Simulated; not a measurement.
# Run report: FrF, band-structure calculation

FrF (2 atoms in the cell), computed with DFT PBEsol, scalar-relativistic, plane waves, PAW, no spin polarisation.

The structure was built on a prototype by a generator; it need not be a known phase.

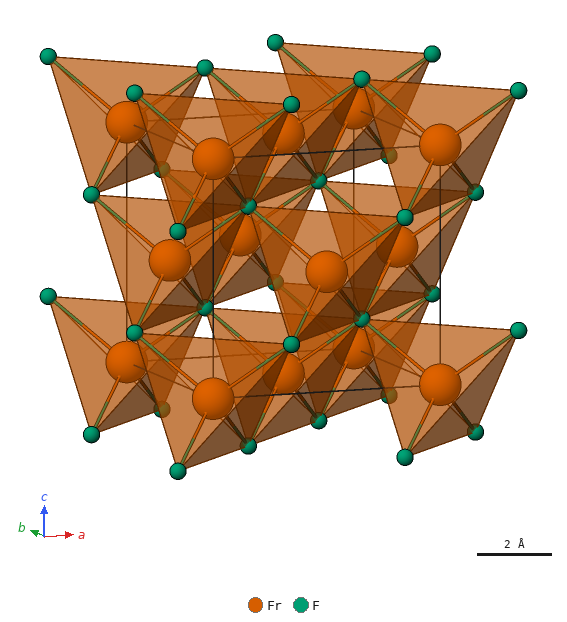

Figure 1. The input geometry (polyhedral view of the cell 4 times as large as that of the calculation, set on its symmetry axes, seen slightly off an axis; polyhedra are completed across the faces of the cell).

## Key numbers

| quantity | value |
| --- | --- |
| outcome | converged |
| space group (tolerance 0.01 Å) | F-43m (216) |
| electrons treated | 26 |
| free energy | −15347.3974 eV |
| Fermi energy | 4.658 eV |
| gap on the k-point mesh | 4.06 eV |
| gap on the band path | 4.06 eV |
| pressure | 0.02 GPa |
| largest force (length of the vector) | under 0.001 eV/Å |
| hardware | 4 threads of Arm Neoverse V1, 24 GiB of memory available, shared host |
| wall time | 7 s (CPU time 26 s) |
| peak memory | 0.55 GiB |

## Remarks

Spin–orbit coupling is left out, which matters for Fr.

## Input
```yaml
crystal:
  lattice:
    - [0.0, 3.3235543836, 3.3235543836]
    - [3.3235543836, 0.0, 3.3235543836]
    - [3.3235543836, 3.3235543836, 0.0]
  atoms:
    - { symbol: Fr, position: [0.0, 0.0, 0.0] }
    - { symbol: F, position: [0.25, 0.25, 0.25] }
basis:
  ecutwfc: 600
  ecutrho_ratio: 5
kpoints:
  mp_grid: { grid: [6, 6, 6] }
  band_path:
    path:
      - [[0.0, 0.0, 0.0], [-0.5, -0.5, 0.0], [-0.375, -0.375, 0.25]]
      - [[-0.375, 0.0, 0.375], [0.0, 0.0, 0.0], [0.0, 0.0, 0.5], [-0.5, -0.25, 0.25], [-0.5, -0.5, 0.0]]
    npoints: 14
hamiltonian:
  xc: pbesol
scf:
  occupations: { method: gaussian, width: 0.05 }
  n_extra_bands: 11
output:
  forces: true
  stress: true
  eigenvalues: true
  populations: true
  dos: { projected: true, de: 0.02, nscf_kmesh: { grid: [9, 9, 9] } }
  bader: false
  write_density: true
  write_potential: true
  elf: true
  volumetric_format: npy
```

Launched with:
```bash
dft run input.yaml --threads 4 --pin off --max-ram 4096MiB --backend cpu --events-out ev --progress --plain --runs-dir out
```

## The program's output
```
scf.n_extra_bands = 11 over 13 filled bands (N_el = 26.0): the run solves 24 bands
Engine: dft, aarch64-unknown-linux-gnu
Pseudopotentials: kind: paw
Pseudopotential: Fr, paw, valence charge 19, recommended cutoff 480 eV (normal), Fr.paw
Pseudopotential: F, paw, valence charge 7, recommended cutoff 420 eV (normal), F.paw
Functional definition: PBEsol
  exchange = pbesol_x
  correlation = pbesol_c
Crystal: 2 atoms, lattice volume = 73.424 Å³
Basis set: ecut = 600 eV, 2445 PW (Γ), exchange–correlation on 90×90×90 points (8 copies of the dense FFT grid, shifted against one another)
Bands: 24, of which v1, the nominal top of the filled ones, is band 13 counted from 1 (12 counted from 0)
Symmetry: 24 space group operations
Space group: F-43m (ITA 216), of the structure as read, at distance tolerance 4.2e-5 Å
k-points: 16 of 216 (time reversal used)
Non-local potential: Fr, projectors of the file, l = 0: 3, l = 1: 3, l = 2: 3, l = 3: 3
Non-local potential: F, projectors of the file, l = 0: 2, l = 1: 2, l = 2: 1
PAW form: soft (Blöchl's): semilocal exchange-correlation on the pseudo side does not see the compensation charge
PAW frozen core: Fr, regenerated for the run's functional, and the local potential with it (the file was generated under x = pbe(κ = 0.804, μ = 0.2195149727645171), c = pbe(β = 0.06672455060314922))
PAW frozen core: F, regenerated for the run's functional, and the local potential with it (the file was generated under x = pbe(κ = 0.804, μ = 0.2195149727645171), c = pbe(β = 0.06672455060314922))
PAW one-centre angular grid: Fr, 590 points (default); XC on 64 Gauss nodes
PAW one-centre angular grid: F, 110 points (default); XC on 64 Gauss nodes
Initial density: superposition of atomic densities (chi_scale 0.1, normalization cell, long waves kept (reshape's long-wave potential 0.00 eV rms))
Initial wavefunctions: pseudopotential atomic-orbital guess
Functional: x = pbesol(κ = 0.804, μ = 0.12345679012345678), c = pbesol(β = 0.046)
SCF iter   1: F=—  HF=-15356.762572 eV  |F-HF|=—  |Δ(HF+E_count)|=         —  Δρ=2.89e-1  dr2=6.26e1  ethr=3.10e-3  ⟨swp⟩=6.7  Hψ=2249  notcnv=0  defer=9
preconditioner: auto → LDOS  [insulator: Δε(μ)=0.067 eV  Ē_g=11.801 eV  σ=0.050 eV  W_gap=0.64  n_scr=14 (ndim 8)  ℏωp=15.0 eV  f_vac=0.133  D(μ)=1.60/eV (n_scr^D=14)  ε∞_Penn≈2.6  β→1.0]
SCF iter   2: F=—  HF=-15347.995181 eV  |F-HF|=—  |Δ(HF+E_count)|=    8.77e0  Δρ=9.72e-2  dr2=2.44e0  ethr=3.10e-3  ⟨swp⟩=4.0  Hψ=1118  notcnv=0  defer=79
preconditioner: auto → none  [insulator: Δε(μ)=4.202 eV  Ē_g=13.991 eV  σ=0.050 eV  W_gap=1.00  n_scr=14 (ndim 8)  ℏωp=15.0 eV  f_vac=0.201  D(μ)=0.00/eV (n_scr^D=0)  ε∞_Penn≈2.2  β→0.5]
SCF iter   3: F=—  HF=-15347.442519 eV  |F-HF|=—  |Δ(HF+E_count)|=   5.53e-1  Δρ=2.99e-2  dr2=4.16e-1  ethr=3.10e-3  ⟨swp⟩=3.5  Hψ=660  notcnv=0  defer=86
SCF iter   4: F=—  HF=-15347.399488 eV  |F-HF|=—  |Δ(HF+E_count)|=   4.30e-2  Δρ=6.34e-3  dr2=4.84e-2  ethr=1.60e-3  ⟨swp⟩=2.0  Hψ=621  notcnv=0  defer=87
SCF iter   5: F=—  HF=-15347.398651 eV  |F-HF|=—  |Δ(HF+E_count)|=   8.37e-4  Δρ=2.09e-3  dr2=3.86e-3  ethr=1.86e-4  ⟨swp⟩=3.1  Hψ=589  notcnv=0  defer=87
SCF iter   6: F=—  HF=-15347.397913 eV  |F-HF|=—  |Δ(HF+E_count)|=   7.38e-4  Δρ=1.45e-3  dr2=1.95e-3  ethr=1.49e-5  ⟨swp⟩=1.9  Hψ=517  notcnv=0  defer=87
SCF iter   7: F=—  HF=-15347.397451 eV  |F-HF|=—  |Δ(HF+E_count)|=   4.62e-4  Δρ=4.77e-4  dr2=2.43e-4  ethr=7.51e-6  ⟨swp⟩=2.0  Hψ=343  notcnv=0  defer=87
SCF iter   8: F=—  HF=-15347.397384 eV  |F-HF|=—  |Δ(HF+E_count)|=   6.70e-5  Δρ=7.79e-5  dr2=7.11e-6  ethr=9.35e-7  ⟨swp⟩=2.0  Hψ=369  notcnv=0  defer=87
SCF iter   9: F=—  HF=-15347.397381 eV  |F-HF|=—  |Δ(HF+E_count)|=   2.48e-6  Δρ=1.22e-5  dr2=1.87e-7  ethr=2.73e-8  ⟨swp⟩=2.0  Hψ=380  notcnv=0  defer=87
SCF iter  10: F=-15347.397381 eV  HF=-15347.397381 eV  |F-HF|=3.22e-10  |Δ(HF+E_count)|=   3.87e-8  Δρ=9.40e-7  dr2=5.27e-10  ethr=3.85e-10  ⟨swp⟩=16.9  Hψ=3338  notcnv=0
SCF 1 converged in 10 iterations: F = -15347.397381 eV  dr2 = 5.27e-10
  greatest PAW one-centre occupation: 0.994 electrons in one spin orbital (limit 2), on the Fr atom at site 0 (counted from 0), in its partial waves of l = 2
```

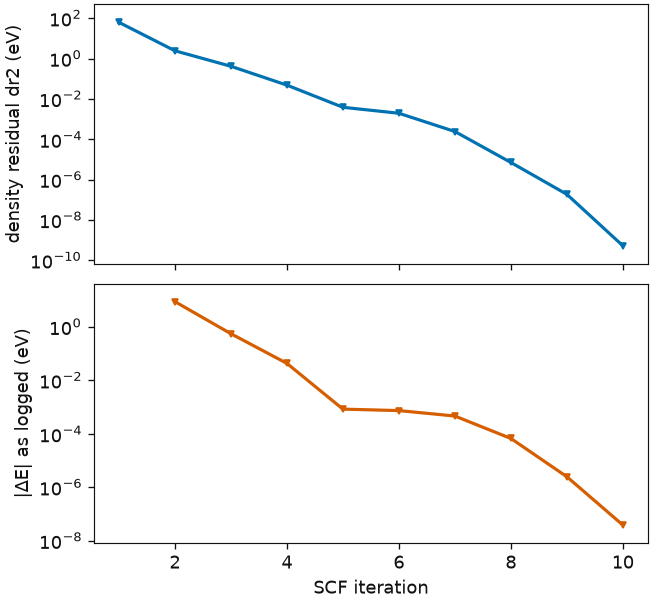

Figure 2. Convergence of the self-consistent field: density residual dr2 and size of the energy change against the SCF iteration. The residual falls at every step.

```
NSCF: frozen V_eff on 86 k-points
NSCF: frozen V_eff on 35 k-points
SCF converged after 10 iterations
Free energy (F): -15347.397381 eV
Harris-Foulkes:  -15347.397381 eV  (|F-HF|=3.22e-10)
Internal energy: -15347.397381 eV  (E = F + TS)
E sigma→0 (E₀):  -15347.397381 eV
Fermi energy:    4.658109 eV
--- Per-component energies (eV) ---
  E_band       = -531.662610
  E_kinetic    = 465.462494
  E_local      = -3495.284603  (includes V_loc(G=0)·N_el)
  E_nonlocal   = 438.481380
  E_hartree    = 1403.038022
  E_xc         = -660.187194
  E_vxc        = -271.877096  (∫ρ·V_xc dr)
  E_paw        = -11231.997494  (= ΣΔE_a)
  E_vpaw       = -474.521193  (= ΣTr[D̂ρ^β])
  E_aug_tail   = 0.000253  (compensation charges beyond the density's cutoff)
  E_ewald      = -2267.152549
  E_core_change = 0.242310  (= ΣΔE_core)
  E_smearing   = -0.000000  (= −TS)
  E_closure    = 0.000000  (closes the sum)
  Σ components = -15347.397381   (vs F -15347.397381, Δ=0.00e0)
--- Forces (eV/Å), atoms counted from 1 ---
  atom   1  Fr     0.00000000    -0.00000000     0.00000000
  atom   2  F     -0.00000000     0.00000000    -0.00000000
  max |Σ_I F_I| component: 4.63e-17 eV/Å
--- Stress (GPa, compression-positive) ---
        0.016850       0.000000      -0.000000
        0.000000       0.016850       0.000000
       -0.000000       0.000000       0.016850
  P = ⅓ Tr σ = 0.0169 GPa (0.169 kbar)
--- Band table (eV; the first three rows and the last of 16) ---
  k-point 0: bands = ["-46.6937", "-46.6937", "-46.6908", "-46.6908", "-46.6908", "-17.9807", "-15.9724", "-1.3924", "-1.3924", "-1.3924", "2.0283", "2.0283", "2.0283", "6.6868", "12.1047", "12.1047", "12.1047", "12.5696", "12.5696", "15.1281", "15.5414", "15.5414", "15.5414", "19.4820"]
  k-point 1: bands = ["-46.6937", "-46.6937", "-46.6908", "-46.6908", "-46.6908", "-17.9449", "-16.0114", "-1.5790", "-1.4477", "-1.4477", "2.0746", "2.0964", "2.0964", "7.2837", "11.6056", "11.7590", "11.7590", "12.9218", "12.9218", "14.7242", "16.2490", "16.2490", "16.3038", "18.8749"]
  k-point 2: bands = ["-46.6937", "-46.6937", "-46.6908", "-46.6908", "-46.6908", "-17.8686", "-16.0940", "-1.9261", "-1.5514", "-1.5514", "2.2218", "2.2218", "2.2383", "8.3677", "11.1009", "11.4082", "11.4082", "13.6401", "13.6401", "14.1560", "17.2144", "17.2144", "17.6433", "17.8936"]
  k-point 15: bands = ["-46.6937", "-46.6937", "-46.6908", "-46.6907", "-46.6907", "-17.7704", "-16.1991", "-2.0878", "-1.9213", "-1.5737", "1.9400", "2.5779", "2.5869", "9.1739", "9.6715", "12.0799", "12.8967", "14.3329", "14.7090", "15.3251", "15.7806", "17.1235", "17.6453", "17.7320"]
--- Löwdin populations: 2 sites ---
  site symbol       q [e]
     0     Fr     18.0960
     1      F      7.7899
  spilling = 0.004388 (of n_electrons = 26.000000)
```

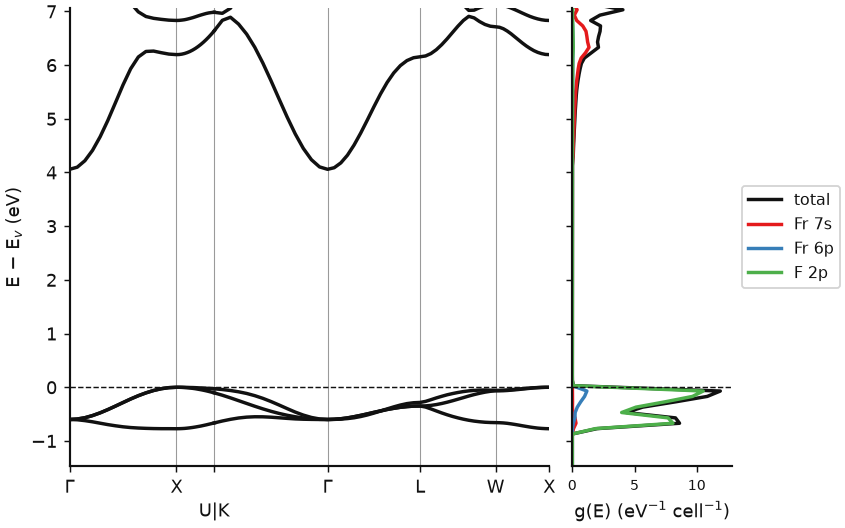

Figure 3. Band structure along Γ–X–U|K–Γ–L–W–X and density of states (projected on Löwdin-orthogonalised atomic shells), with energies from the valence-band top. There is a gap of 4.06 eV on this path, indirect, from X to Γ.

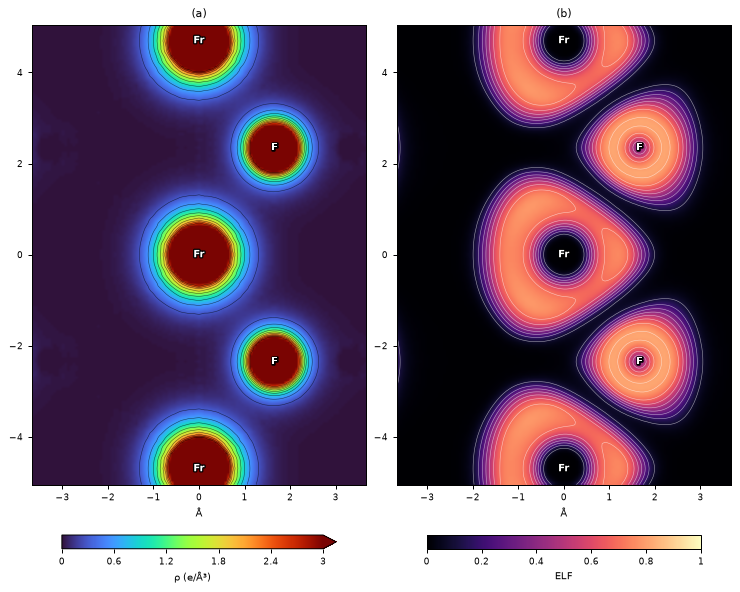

Figure 4. (a) valence charge density (pseudo); (b) electron localisation function on the (101) plane of the conventional cell. The section cuts through Fr and F sites. Fr–F (2.88 Å): ρ at the midpoint is about 0.2 e/Å³, with its minimum of 0.15 e/Å³ about 1.6 Å from Fr; the ELF is about 0.20 at the midpoint and 0.05 at its lowest between the atoms, as expected for ionic bonding with no shared pair. The density dies away to nearly zero in the voids. The strong features right at Fr lie inside the PAW spheres (semicore, d or f shells) and say nothing about bonding. The plotted fields are those of the smooth pseudo-waves, so they aren't physical inside the PAW spheres.

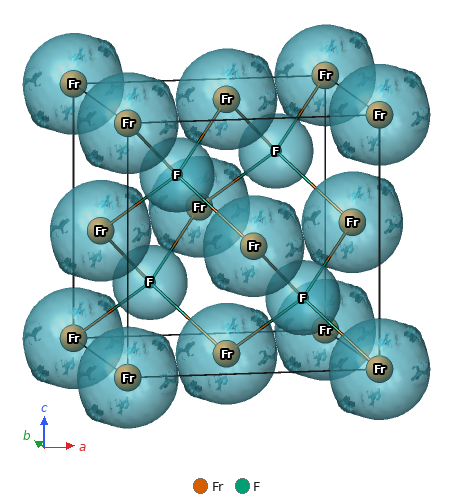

Figure 5. Isosurface of the valence pseudo-density at 0.3 e/Å³ (cyan), seen slightly off an axis. Sticks mark near contacts. The outline is the cell set on symmetry axes. At this value the density breaks into separate islands; it holds about 85 % of the electrons treated as valence (semicore included). It is pinched off along the Fr–F (2.88 Å) contacts. On the grid the lowest density along these lines, outside the cores, is 0.15 e/Å³ (Fr–F, 2.88 Å).
